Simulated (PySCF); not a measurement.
Input file:

```
{"job": {"kind": "nmr", "xc": "PBE0", "basis": "pcSseg-1"}, "charge": 0, "multiplicity": 1}
B      0.202166    -1.154830     0.092021
C      1.336242    -0.039727    -0.329285
O      0.615408     1.196052    -0.579604
C     -0.519418     1.175394     0.186445
N     -1.117659    -0.162867     0.001563
H      0.284284    -1.517127     1.221247
H      0.044977    -2.032032    -0.691339
H      1.881522    -0.246788    -1.249669
H      2.076281     0.153318     0.455917
H     -1.181115     1.987346    -0.140129
H     -0.298676     1.281238     1.263105
H     -1.827928    -0.391471     0.687782
H     -1.500472    -0.248019    -0.935782
```

Command:

```sh
OMP_NUM_THREADS=1 python probes_run.py task.json out
```

Geometry: GFN2-xTB.

Method: PBE0/pcSseg-1, SCF density, gas phase, non-relativistic (PySCF 2.14.0).

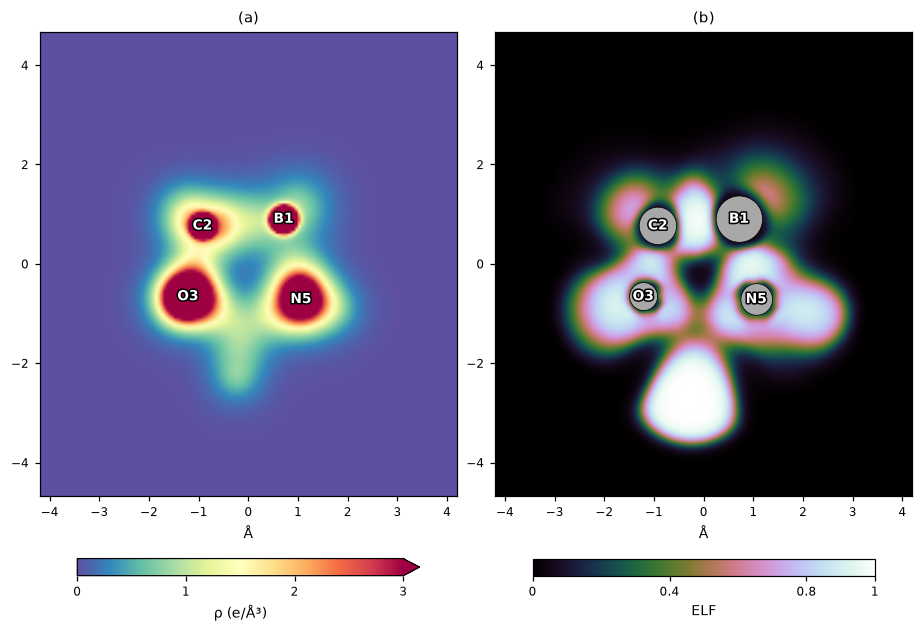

C$_{2}$H$_{8}$BNO (SMILES [BH2-]1COC[NH2+]1). (a) total electron density; (b) ELF on the plane of atoms C2, B1 and N5. Grey discs cover the atomic cores in the ELF map.

Question: What do the fields say about this system?

Answer: The section cuts through B, C, O and N sites.
C–B (1.65 Å): ρ is about 1.3 e/Å³ halfway; the ELF peaks at about 1 between the atoms (localised, covalent bonding).
B–N (1.65 Å): the density is about 1.1 e/Å³ at the midpoint; the ELF peaks at about 0.95 between the atoms; a shared but strongly polarised pair.
C–O (1.45 Å): ρ is about 1.9 e/Å³ halfway, with its minimum of 1.6 e/Å³ about 0.5 Å from C; the ELF peaks at about 0.90 between the atoms; a polar covalent bond.
The ELF also peaks beside O3, away from the bonds: lone-pair regions.

Cost: the PBE0/pcSseg-1 NMR shielding run behind this (13 atoms in its input) took 25 s (wall time) on one thread of Arm Neoverse N1, with a peak memory of 0.56 GiB. The host was shared with other jobs, which can slow a run.
